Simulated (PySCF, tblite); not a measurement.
# CH5BO2: metal-cation adducts

What do calculations give for the metal-cation adducts of CH5BO2 (`CB(O)O`)?

Computed with tblite 0.8.0 and PySCF 2.14.0 and routines of our own; the level stands in each step. Atoms count from 0.

## 1. The system as given

9 atoms, charge 0, multiplicity 1; geometry from: start built from the parent or by distance geometry.

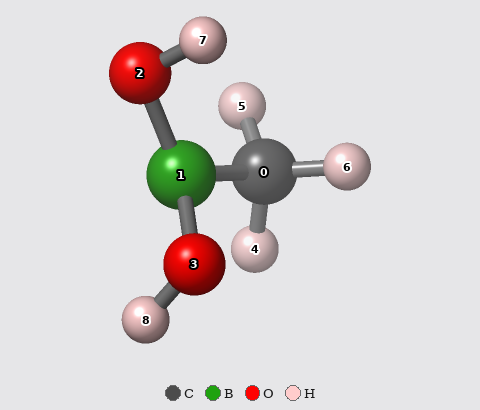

The starting geometry (carbon dark grey, boron green, oxygen red, hydrogen pink).

## 2. Relaxing the molecule with GFN2-xTB

The job: settings as JSON, then the geometry in Å.

```
{"job": {"kind": "relax", "xc": "GFN2-xTB", "basis": "xTB"}, "charge": 0, "multiplicity": 1}
C     -1.055000    -0.119700    -0.093800
B      0.492400     0.111600    -0.221400
O      1.377400    -1.039600    -0.565700
O      1.053700     1.128300     0.692000
H     -1.527600     0.875600    -0.301500
H     -1.380500    -0.830100    -0.890300
H     -1.357800    -0.431300     0.918600
H      1.319400    -1.638400     0.222200
H      1.105100     1.955600     0.189400
```

The run is started by

```
> OMP_NUM_THREADS=1 python redox_run.py task.json out
```

This one command runs all jobs of the session in turn.

The log of the run:

```text
step      E/eV     max force
  0    -382.99956    3.846
  1    -383.41815    2.212
  2    -383.64311    1.717
  3    -383.70157    0.864
  4    -383.76730    0.701
  5    -383.80914    1.045
  6    -383.88852    1.732
  7    -383.94924    1.044
  8    -384.04989    0.687
  9    -384.08967    0.599
 10    -384.14948    0.599
 11    -384.20779    0.649
 12    -384.24433    1.073
 13    -384.27967    1.191
 14    -384.32866    0.613
 15    -384.37646    0.725
 16    -384.41278    0.802
 17    -384.43579    0.870
 18    -384.46024    0.444
 19    -384.47719    0.308
 20    -384.49093    0.275
 21    -384.49619    0.178
 22    -384.50143    0.199
 23    -384.50554    0.195
 24    -384.51008    0.180
 25    -384.51268    0.167
 26    -384.51380    0.083
 27    -384.51447    0.073
 28    -384.51518    0.078
 29    -384.51573    0.079
 30    -384.51604    0.056
 31    -384.51620    0.037
 32    -384.51633    0.035
 33    -384.51645    0.040
 34    -384.51655    0.038
 35    -384.51660    0.026
 36    -384.51664    0.017
 37    -384.51669    0.025
 38    -384.51675    0.031
 39    -384.51680    0.020
 40    -384.51682    0.010
 41    -384.51683    0.009
```

Relaxation path: (not every step is listed)

| step | energy from step 0 (eV) | largest force (eV/Å) |
| --- | --- | --- |
| 0 | 0.0000 | 3.8458 |
| 1 | -0.4186 | 2.2123 |
| 2 | -0.6436 | 1.7170 |
| 3 | -0.7020 | 0.8636 |
| 4 | -0.7677 | 0.7013 |
| 5 | -0.8096 | 1.0452 |
| 6 | -0.8890 | 1.7323 |
| 7 | -0.9497 | 1.0442 |
| 8 | -1.0503 | 0.6869 |
| 10 | -1.1499 | 0.5991 |
| 12 | -1.2448 | 1.0729 |
| 14 | -1.3291 | 0.6133 |
| 16 | -1.4132 | 0.8018 |
| 18 | -1.4607 | 0.4444 |
| 20 | -1.4914 | 0.2747 |
| 22 | -1.5019 | 0.1991 |
| 24 | -1.5105 | 0.1797 |
| 26 | -1.5142 | 0.0832 |
| 28 | -1.5156 | 0.0777 |
| 30 | -1.5165 | 0.0557 |
| 32 | -1.5168 | 0.0353 |
| 34 | -1.5170 | 0.0383 |
| 36 | -1.5171 | 0.0172 |
| 37 | -1.5171 | 0.0248 |
| 38 | -1.5172 | 0.0310 |
| 39 | -1.5172 | 0.0195 |
| 40 | -1.5173 | 0.0100 |
| 41 | -1.5173 | 0.0091 |

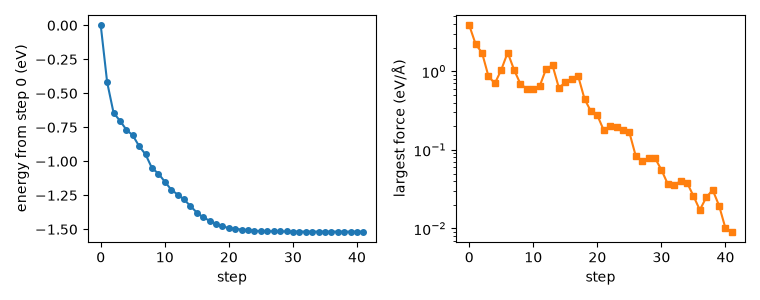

Energy and largest force along the relaxation.

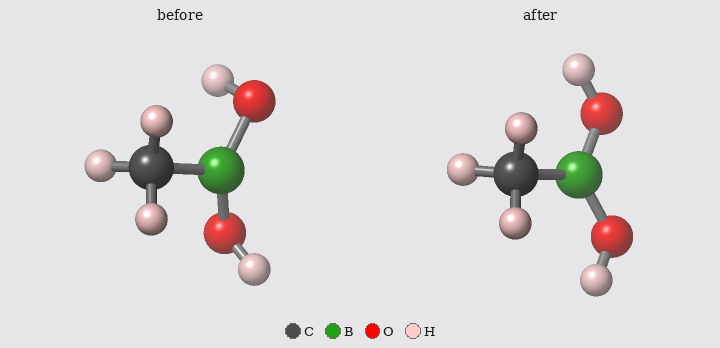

Before and after, at one scale.

Distances of close pairs at the start and the end, largest changes first:

| bond | before (Å) | after (Å) | change (Å) |
| --- | --- | --- | --- |
| B1–O2 | 1.492 | 1.353 | -0.139 |
| B1–O3 | 1.478 | 1.353 | -0.125 |
| C0–B1 | 1.570 | 1.607 | +0.037 |
| O2–H7 | 0.991 | 0.955 | -0.036 |
| C0–H4 | 1.121 | 1.087 | -0.034 |
| C0–H5 | 1.116 | 1.088 | -0.028 |
| O3–H8 | 0.969 | 0.955 | -0.014 |
| C0–H6 | 1.102 | 1.089 | -0.013 |

The final coordinates are the input of the step that follows.

## 3. Vibrational analysis with GFN2-xTB

The job: settings as JSON, then the geometry in Å.

```
{"job": {"kind": "ir", "xc": "GFN2-xTB", "basis": "xTB"}, "charge": 0, "multiplicity": 1}
C     -0.961190    -0.077635    -0.071680
B      0.636679     0.059512     0.027071
O      1.457900    -1.013226    -0.054042
O      1.257243     1.246564     0.215107
H     -1.450494     0.868700    -0.289808
H     -1.263905    -0.787141    -0.838796
H     -1.367758    -0.439087     0.871595
H      1.030227    -1.856960    -0.186543
H      0.688420     2.011260     0.276737
```

The log of the run:

```text
mode    cm-1     km/mol
  1     -16.2      0.25
  2     325.1     10.75
  3     410.8      3.47
  4     443.7     39.97
  5     484.3      0.18
  6     559.3    225.00
  7     754.3      1.10
  8     874.4    128.79
  9     876.6     45.65
 10     927.0    208.02
 11     967.9     93.87
 12    1235.8    500.78
 13    1316.1    370.81
 14    1393.3     25.89
 15    1501.3      0.34
 16    1506.7      1.14
 17    3017.8     39.09
 18    3030.2     45.17
 19    3037.3     21.56
 20    3656.1     20.46
 21    3660.6      6.70
ZPE 179.407  H(298)-E 196.226  G(298)-E 105.985 kJ/mol  S 302.67 J/(mol K)
```

Hardware: 1 thread of Arm Neoverse V2, shared host.

The strongest bands and the atoms that carry them (share of the mass-weighted mode):

| cm⁻¹ | km/mol | atoms |
| --- | --- | --- |
| 559 | 225.0 | H7 50 %, H8 45 % |
| 874 | 128.8 | H6 33 %, B1 22 %, C0 18 %, H5 16 % |
| 877 | 45.6 | H4 35 %, H5 25 %, C0 19 % |
| 927 | 208.0 | H8 31 %, H7 29 %, O2 15 %, O3 14 % |
| 968 | 93.9 | H7 41 %, H8 39 % |
| 1236 | 500.8 | B1 64 %, O2 13 %, O3 12 % |
| 1316 | 370.8 | B1 70 % |
| 3030 | 45.2 | H5 66 %, H4 22 % |

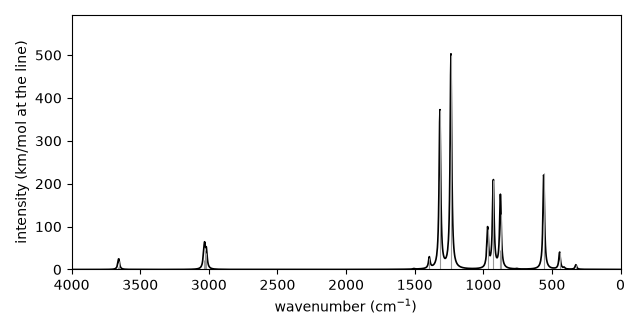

The infrared spectrum from these modes, unscaled. Lines are broadened to a width of 14 cm⁻¹ (Lorentzian).

## 4. Relaxing the molecule at PBE0-D3(BJ)/def2-SVP

The job, as its differences from that of step 3:

```diff
@@ -1,2 +1,2 @@
-{"job": {"kind": "ir", "xc": "GFN2-xTB", "basis": "xTB"}, "charge": 0, "multiplicity": 1}
+{"job": {"xc": "PBE0", "basis": "def2-SVP", "d3": "d3bj", "grid": 1, "kind": "geom"}, "charge": 0, "multiplicity": 1}
 C     -0.961190    -0.077635    -0.071680
```

The log of the run:

```text
step   0  E = -216.12669394  max force = 0.018435
step   1  E = -216.12775363  max force = 0.004715
step   2  E = -216.12780607  max force = 0.000560
step   3  E = -216.12777474  max force = 0.005310
step   4  E = -216.12784595  max force = 0.001199
step   5  E = -216.12784719  max force = 0.000273
optimisation converged
```

It took 9.1 s on 1 thread of Arm Neoverse V2, shared host.

The steps of the relaxation:

| step | energy from step 0 (eV) | largest force component (eV/Å) |
| --- | --- | --- |
| 0 | 0.0000 | 0.9480 |
| 1 | -0.0288 | 0.2425 |
| 2 | -0.0303 | 0.0288 |
| 3 | -0.0294 | 0.2731 |
| 4 | -0.0313 | 0.0617 |
| 5 | -0.0314 | 0.0140 |

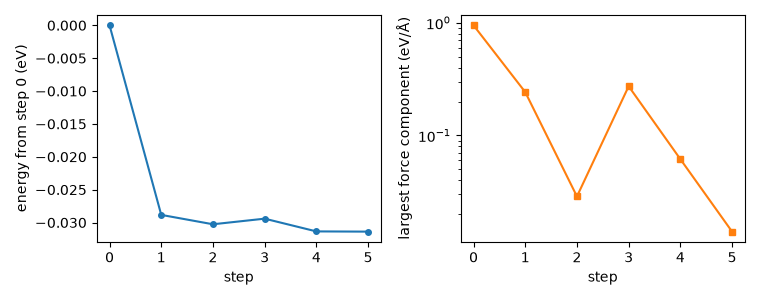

Energy and force, step by step.

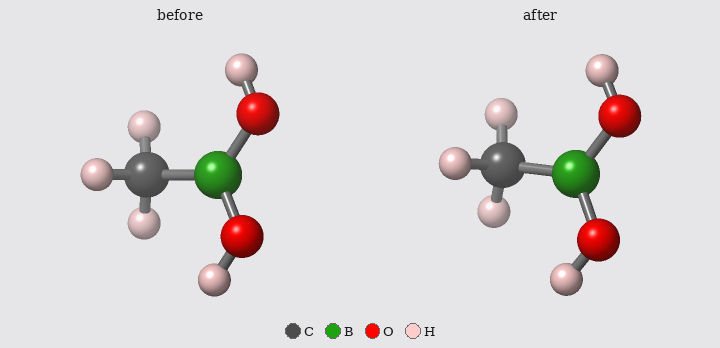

The geometry before (left) and after (right).

Close pairs (by a distance rule), those that changed most:

| bond | before (Å) | after (Å) | change (Å) |
| --- | --- | --- | --- |
| C0–B1 | 1.607 | 1.586 | -0.020 |
| C0–H6 | 1.089 | 1.104 | +0.015 |
| C0–H5 | 1.088 | 1.102 | +0.014 |
| C0–H4 | 1.087 | 1.101 | +0.014 |
| B1–O3 | 1.353 | 1.361 | +0.009 |
| B1–O2 | 1.353 | 1.362 | +0.008 |
| O3–H8 | 0.955 | 0.960 | +0.004 |
| O2–H7 | 0.955 | 0.960 | +0.004 |

The next job starts from the end point, and lists it.

| at the end point | value |
| --- | --- |
| point group (found at 0.08 Å tolerance) | C1 |
| rotational constants (GHz, main isotopes) | 9.563, 8.284, 4.565 |
| dipole moment (D) | 2.73 |

## 5. Harmonic vibrations (CH₅BO₂): PBE0-D3(BJ)/def2-SVP

The job: settings as JSON, then the geometry in Å.

```
{"job": {"xc": "PBE0", "basis": "def2-SVP", "d3": "d3bj", "grid": 2, "kind": "hessian"}, "charge": 0, "multiplicity": 1}
C     -0.945237    -0.001815     0.011255
B      0.640384     0.015294    -0.032225
O      1.372805    -1.114585    -0.236098
O      1.372508     1.146016     0.163730
H     -1.400693     0.985695    -0.160745
H     -1.376080    -0.697702    -0.726293
H     -1.283320    -0.344309     1.004678
H      0.823778    -1.889934    -0.371361
H      0.821792     1.919461     0.302212
```

The log of the run:

```text
coarse grid: 7448 points
cycle   1  E = -215.9450784345  dE =  3.952e-01  |g| = 8.563e-01  |ddm| = 2.916e+00
cycle   2  E = -215.8266908249  dE =  1.184e-01  |g| = 1.179e+00  |ddm| = 1.519e+00
cycle   3  E = -216.0865076636  dE = -2.598e-01  |g| = 8.668e-02  |ddm| = 9.289e-01
cycle   4  E = -216.0881335990  dE = -1.626e-03  |g| = 2.711e-02  |ddm| = 9.326e-02
cycle   5  E = -216.0883181838  dE = -1.846e-04  |g| = 3.828e-03  |ddm| = 2.520e-02
cycle   6  E = -216.0883211917  dE = -3.008e-06  |g| = 9.427e-04  |ddm| = 4.061e-03
final grid: 71696 points
cycle   7  E = -216.1277613584  dE = -2.217e-05  |g| = 7.434e-03  |ddm| = 1.746e-02
cycle   8  E = -216.1277516251  dE =  9.733e-06  |g| = 1.022e-02  |ddm| = 1.269e-02
cycle   9  E = -216.1277734854  dE = -2.186e-05  |g| = 6.673e-04  |ddm| = 7.272e-03
cycle  10  E = -216.1277735796  dE = -9.420e-08  |g| = 8.689e-05  |ddm| = 5.891e-04
cycle  11  E = -216.1277735812  dE = -1.629e-09  |g| = 2.400e-05  |ddm| = 8.218e-05
cycle  12  E = -216.1277735813  dE = -8.583e-11  |g| = 1.278e-05  |ddm| = 2.474e-05
cycle  13  E = -216.1277735813  dE = -2.944e-11  |g| = 1.900e-06  |ddm| = 9.560e-06
converged SCF energy = -216.1277735813

mode    cm-1
  1     -21.1
  2     343.3
  3     456.9
  4     477.4
  5     489.0
  6     556.2
  7     785.0
  8     846.8
  9     897.9
 10    1008.0
 11    1011.2
 12    1281.9
 13    1393.4
 14    1419.0
 15    1450.2
 16    1490.4
 17    3049.8
 18    3137.1
 19    3151.9
 20    3953.0
 21    3955.6
ZPE 186.469  H(298)-E 202.935  G(298)-E 113.561 kJ/mol  S 299.76 J/(mol K)
```

Wall time 52 s (1 thread of Arm Neoverse V2, shared host); peak memory 1.2 GiB.

Zero-point energy 186.47 kJ/mol (xTB gave 179.41). The log holds an imaginary mode, so this geometry is no minimum and the value is not that of one.

## 6. Single point (CH₅BO₂): wB97X-D3(BJ)/def2-TZVP

Geometry: PBE0-D3(BJ)/def2-SVP.

The job, as its differences from that of step 5:

```diff
@@ -1,2 +1,2 @@
-{"job": {"xc": "PBE0", "basis": "def2-SVP", "d3": "d3bj", "grid": 2, "kind": "hessian"}, "charge": 0, "multiplicity": 1}
+{"job": {"kind": "sp", "xc": "wB97X", "basis": "def2-TZVP", "d3": "d3bj", "grid": 2}, "charge": 0, "multiplicity": 1}
 C     -0.945237    -0.001815     0.011255
```

The log of the run:

```text
coarse grid: 7448 points
cycle   1  E = -216.5596818367  dE =  4.939e-01  |g| = 8.369e-01  |ddm| = 2.036e+00
cycle   2  E = -216.5661300131  dE = -6.448e-03  |g| = 8.879e-01  |ddm| = 8.366e-01
cycle   3  E = -216.6919678091  dE = -1.258e-01  |g| = 4.675e-02  |ddm| = 4.178e-01
cycle   4  E = -216.6925062820  dE = -5.385e-04  |g| = 1.928e-02  |ddm| = 5.020e-02
cycle   5  E = -216.6926036287  dE = -9.735e-05  |g| = 4.686e-03  |ddm| = 1.677e-02
cycle   6  E = -216.6926099709  dE = -6.342e-06  |g| = 7.599e-04  |ddm| = 4.843e-03
final grid: 71696 points
cycle   7  E = -216.6899084541  dE = -4.969e-05  |g| = 3.730e-03  |ddm| = 4.136e-02
cycle   8  E = -216.6899090556  dE = -6.015e-07  |g| = 3.308e-03  |ddm| = 4.507e-03
cycle   9  E = -216.6899108839  dE = -1.828e-06  |g| = 3.967e-04  |ddm| = 1.576e-03
cycle  10  E = -216.6899109127  dE = -2.876e-08  |g| = 1.513e-04  |ddm| = 3.790e-04
cycle  11  E = -216.6899109181  dE = -5.448e-09  |g| = 2.232e-05  |ddm| = 1.364e-04
converged SCF energy = -216.6899109181
```

It took 3.1 s on 1 thread of Arm Neoverse V2, shared host; peak memory 0.63 GiB.

## 7. Relaxing the molecule with GFN2-xTB

This step treats CH5BKO2+, `CB(O)O.[K+]`.

The job: settings as JSON, then the geometry in Å.

```
{"job": {"kind": "relax", "xc": "GFN2-xTB", "basis": "xTB"}, "charge": 1, "multiplicity": 1}
C     -0.929000    -0.007900     0.006000
B      0.629700     0.023900    -0.055200
O      1.390300    -1.122200    -0.232900
O      1.370000     1.160600     0.143100
H     -1.403900     0.981900    -0.149400
H     -1.387100    -0.699400    -0.735100
H     -1.282900    -0.338500     0.993700
H      0.835200    -1.880900    -0.366300
H      0.830800     1.912600     0.301000
K      4.089900    -1.818400    -0.460300
```

The log of the run:

```text
step      E/eV     max force
  0    -380.69358    1.742
  1    -380.75162    0.690
  2    -380.76095    0.297
  3    -380.76626    0.299
  4    -380.78188    0.600
  5    -380.79639    0.560
  6    -380.81265    0.453
  7    -380.83277    0.563
  8    -380.86689    0.835
  9    -380.90535    0.852
 10    -380.93638    0.563
 11    -380.96219    0.507
 12    -380.99614    0.861
 13    -381.03228    0.867
 14    -381.06324    0.546
 15    -381.08206    0.425
 16    -381.09755    0.329
 17    -381.11070    0.381
 18    -381.12035    0.399
 19    -381.12990    0.347
 20    -381.13996    0.358
 21    -381.14974    0.397
 22    -381.15865    0.373
 23    -381.16856    0.358
 24    -381.17942    0.402
 25    -381.18851    0.351
 26    -381.19295    0.213
 27    -381.19487    0.100
 28    -381.19607    0.133
 29    -381.19781    0.237
 30    -381.19970    0.226
 31    -381.20085    0.107
 32    -381.20142    0.074
 33    -381.20189    0.099
 34    -381.20246    0.145
 35    -381.20299    0.118
 36    -381.20327    0.043
 37    -381.20335    0.022
 38    -381.20339    0.029
 39    -381.20343    0.030
 40    -381.20347    0.018
 41    -381.20349    0.016
 42    -381.20351    0.015
 43    -381.20353    0.017
 44    -381.20354    0.010
 45    -381.20355    0.003
```

Hardware: 1 thread of Arm Neoverse V2, shared host.

Along the way: (not every step is listed)

| step | energy from step 0 (eV) | largest force (eV/Å) |
| --- | --- | --- |
| 0 | 0.0000 | 1.7424 |
| 1 | -0.0580 | 0.6898 |
| 2 | -0.0674 | 0.2973 |
| 3 | -0.0727 | 0.2986 |
| 4 | -0.0883 | 0.6002 |
| 5 | -0.1028 | 0.5602 |
| 6 | -0.1191 | 0.4529 |
| 7 | -0.1392 | 0.5628 |
| 8 | -0.1733 | 0.8346 |
| 11 | -0.2686 | 0.5069 |
| 14 | -0.3697 | 0.5464 |
| 17 | -0.4171 | 0.3808 |
| 20 | -0.4464 | 0.3585 |
| 23 | -0.4750 | 0.3585 |
| 26 | -0.4994 | 0.2125 |
| 29 | -0.5042 | 0.2367 |
| 32 | -0.5078 | 0.0743 |
| 35 | -0.5094 | 0.1177 |
| 38 | -0.5098 | 0.0291 |
| 40 | -0.5099 | 0.0185 |
| 41 | -0.5099 | 0.0158 |
| 42 | -0.5099 | 0.0146 |
| 43 | -0.5100 | 0.0170 |
| 44 | -0.5100 | 0.0103 |
| 45 | -0.5100 | 0.0033 |

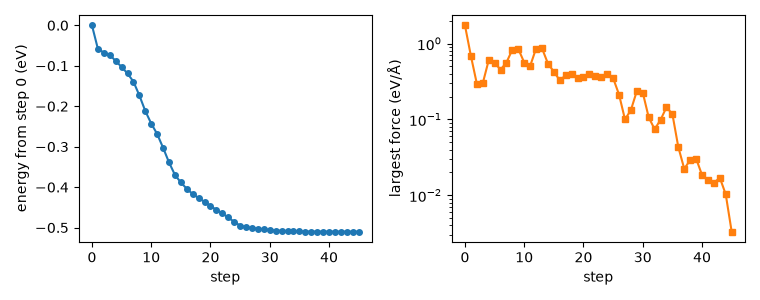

Energy and force, step by step.

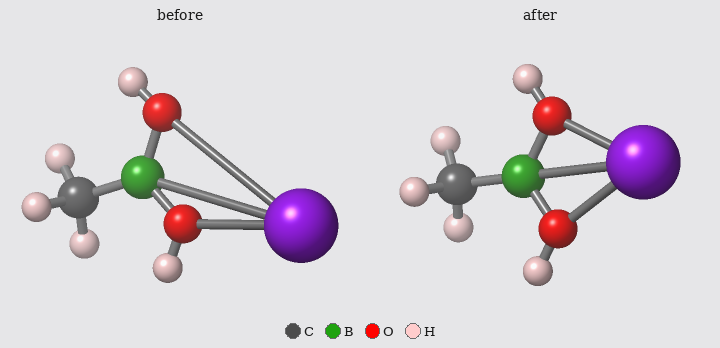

The geometry before (left) and after (right).

Distances of close pairs at the start and the end, largest changes first:

| bond | before (Å) | after (Å) | change (Å) |
| --- | --- | --- | --- |
| O3–K9 | 4.079 | 2.391 | -1.688 |
| B1–K9 | 3.941 | 2.859 | -1.082 |
| O2–K9 | 2.797 | 2.388 | -0.409 |
| C0–B1 | 1.560 | 1.589 | +0.028 |
| C0–H5 | 1.112 | 1.087 | -0.025 |
| C0–H4 | 1.109 | 1.086 | -0.022 |
| O3–H8 | 0.939 | 0.961 | +0.022 |
| B1–O2 | 1.387 | 1.368 | -0.019 |

The final coordinates are the input of the step that follows.

## 8. Vibrational analysis with GFN2-xTB

The job: settings as JSON, then the geometry in Å.

```
{"job": {"kind": "ir", "xc": "GFN2-xTB", "basis": "xTB"}, "charge": 1, "multiplicity": 1}
C     -0.885284     0.009172     0.010949
B      0.685524    -0.210449    -0.079655
O      1.262949    -1.430678    -0.298615
O      1.605837     0.788432     0.072244
H     -1.178282     1.043095    -0.148784
H     -1.427982    -0.599902    -0.707733
H     -1.251396    -0.274710     0.996667
H      0.617702    -2.135629    -0.399562
H      1.203917     1.646046     0.234734
K      3.509976    -0.623662    -0.235737
```

The log of the run:

```text
mode    cm-1     km/mol
  1      16.7      0.77
  2      67.4     11.74
  3     129.0      4.86
  4     133.5     10.42
  5     324.6      8.89
  6     434.6     18.31
  7     453.1      5.24
  8     551.5      0.22
  9     606.0    315.95
 10     764.6      2.25
 11     880.1    162.60
 12     884.7     11.57
 13     976.9    345.32
 14    1006.3     52.99
 15    1236.9    316.66
 16    1253.9    285.84
 17    1389.1      7.87
 18    1464.9      6.32
 19    1476.0      7.05
 20    3019.3      5.34
 21    3044.6      8.38
 22    3054.5      5.72
 23    3573.1     20.89
 24    3575.2     85.96
ZPE 181.332  H(298)-E 203.484  G(298)-E 97.556 kJ/mol  S 355.28 J/(mol K)
```

Hardware: 1 thread of Arm Neoverse V2, shared host.

The strongest bands and the atoms that carry them (share of the mass-weighted mode):

| cm⁻¹ | km/mol | atoms |
| --- | --- | --- |
| 606 | 315.9 | H7 48 %, H8 44 % |
| 880 | 162.6 | H6 35 %, B1 21 %, C0 18 %, H5 12 % |
| 977 | 345.3 | H8 35 %, H7 33 %, O2 14 %, O3 13 % |
| 1006 | 53.0 | H7 39 %, H8 37 % |
| 1237 | 316.7 | B1 61 %, O2 11 %, O3 10 % |
| 1254 | 285.8 | B1 66 % |
| 3573 | 20.9 | H8 58 %, H7 36 % |
| 3575 | 86.0 | H7 58 %, H8 36 % |

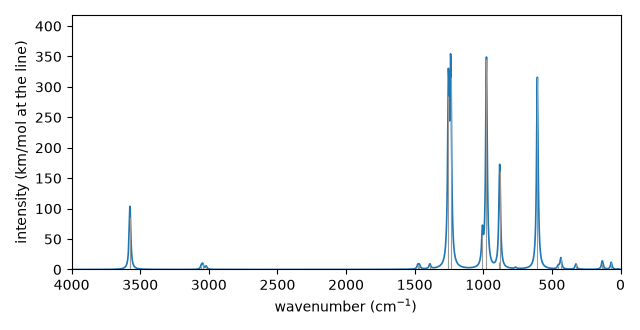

The infrared spectrum from these modes, unscaled. Lines are broadened to a width of 14 cm⁻¹ (Lorentzian).

(Continued in part 2 of 3.)
